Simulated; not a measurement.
ClGeH₅N₂ (SMILES [NH2][GeH]([NH2])[Cl])

Input

```
crystal:
  periodic: [false, false, false]
  atoms:
    - {symbol: Cl, position_ang: [0.135096, -1.728867, 1.525845]}
    - {symbol: Ge, position_ang: [-0.864692, -2.088290, -0.411471]}
    - {symbol: "N", position_ang: [-2.682202, -1.940511, -0.320788]}
    - {symbol: N, position_ang: [-0.272570, -0.820678, -1.584389]}
    - {symbol: H, position_ang: [-3.023355, -1.112951, 0.165744]}
    - {symbol: H, position_ang: [-3.156118, -2.758953, 0.057086]}
    - {symbol: H, position_ang: [-0.500998, -3.522500, -0.810253]}
    - {symbol: H, position_ang: [0.582153, -0.343204, -1.306088]}
    - {symbol: H, position_ang: [-0.984575, -0.132931, -1.823711]}
basis:
  gaussian:
    orbitals: def2-TZVPD
hamiltonian:
  xc: {name: PBE0}
output:
  forces: true
  orbitals: {seedname: orbitals}
```

Command:

```sh
dft run input.yaml --threads 2 --pin off --max-ram 4350MiB --events-out events.jsonl --progress --plain --runs-dir runs
```

Geometry: B3LYP-D3(BJ)/def2-SVP.

Theory: isolated molecule in a Gaussian basis; Kohn-Sham density functional theory, functional PBE0.

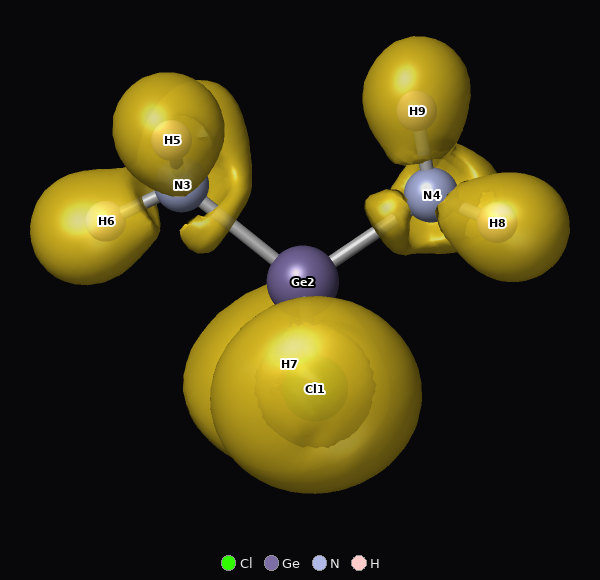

Figure 1. Isosurface of the electron localisation function at 0.8 (yellow), seen across its widest extent. Core shells and regions of very low density are left out.

**Describe the localisation domains.**

The ELF exceeds this value in one region around a hydrogen nucleus, one region wrapped around Cl (its valence shell) and two joined regions spread over several atoms (H, N), in which their bonds and any lone pairs are merged. Profiles from the grid: Ge–N (1.83 Å): the ELF peaks at about 0.90 in the valence shell of N, 0.7 Å from its nucleus, and is about 0.50 at the midpoint. Ge–Cl (2.21 Å): the ELF peaks at about 0.85 in the valence shell of Cl, 0.9 Å from its nucleus, and is about 0.70 at the midpoint.

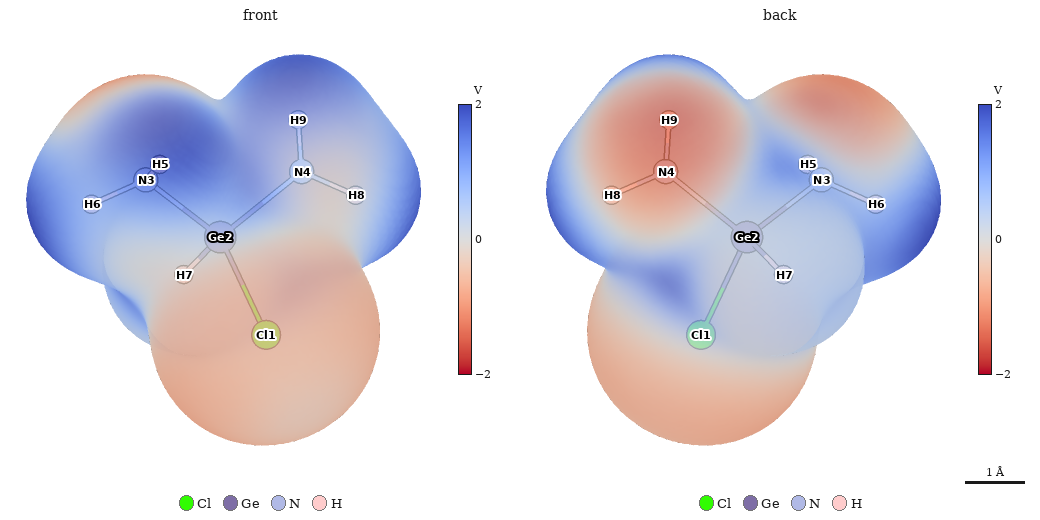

Figure 2. The electrostatic potential painted on the density surface at 0.002 e/bohr³, seen from the front and from behind; the colour scale runs from red (negative) to blue (positive).

**Where is the surface potential most negative and most positive?**

The most negative region (about −1.3 V) lies over N4, the most positive (about +2.0 V) over H5 and H6. N4 is a likely acceptor of a hydrogen bond.

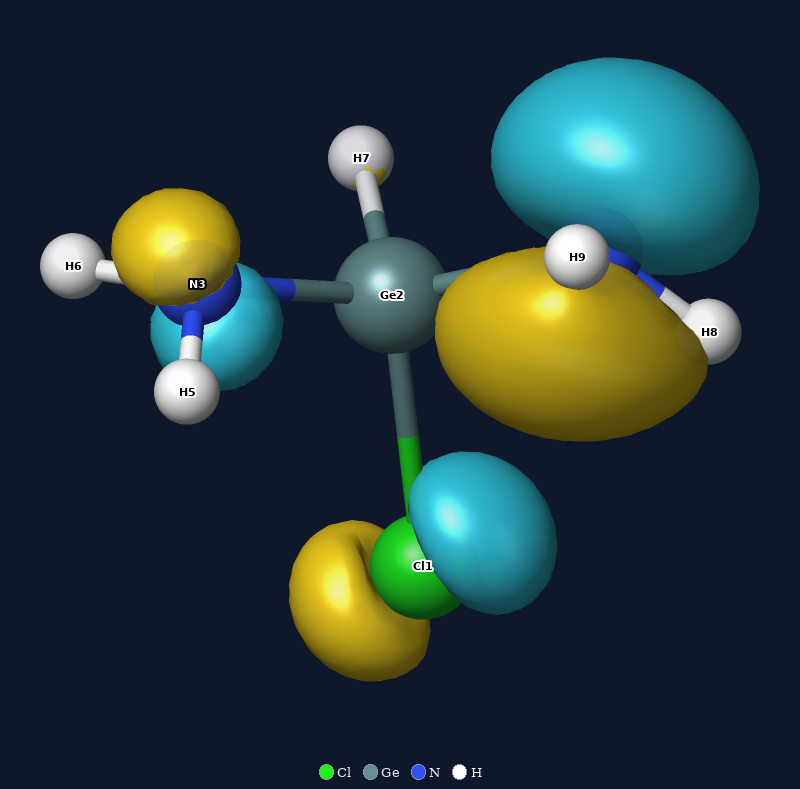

Figure 3. The HOMO at ±0.15 Å⁻³ᐟ² (yellow and cyan are the two phases), seen from one side.

**What is the character of this orbital?**

By Hirshfeld shares it lies mainly on N4 (about 60 %), Cl1 (about 10 %), Ge2 (about 10 %) and N3 (about 5 %). Its energy is −7.79 eV.

Cost: the run behind this (9 atoms in its input) took 8.1 s of wall time on 2 threads of Arm Neoverse V1. The host was shared, so the time is rough. The program was a development build.
